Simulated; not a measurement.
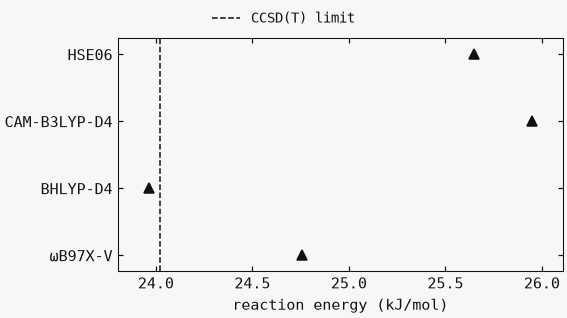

Electronic reaction energy of BSiH₄OF (BO[SiH2]F) + BH₃O (BO) → B₂H₄O (BOB) + SiH₃OF (O[SiH2]F) (SMILES in brackets) at several levels (functionals in def2-TZVPP unless a basis is named), isolated molecules at PBE0-D4 triple-zeta geometries, minima by their frequencies, no zero-point or thermal terms. The line is frozen-core CCSD(T) at the basis limit (MP2 extrapolated from triple and quadruple zeta, plus CCSD(T) less MP2 in a smaller set). No dispersion term is added to HSE06.

**What do zero-point energy and temperature add?**

Zero-point change −2.6 kJ/mol; at 298.15 K and 1 bar the CCSD(T) limit plus thermal terms gives an enthalpy of reaction of 21.4 and a free energy of 23.0 kJ/mol (harmonic PBE0-D4 modes, ideal gas).

**Give the values.**

```csv
level,kJ/mol,less CCSD(T) limit
HSE06,25.6,1.6
CAM-B3LYP-D4,25.9,1.9
BHLYP-D4,24.0,−0.1
ωB97X-V,24.8,0.7
CCSD(T) limit,24.0,0.0
```

Known limits of this run: one conformer of each flexible molecule.
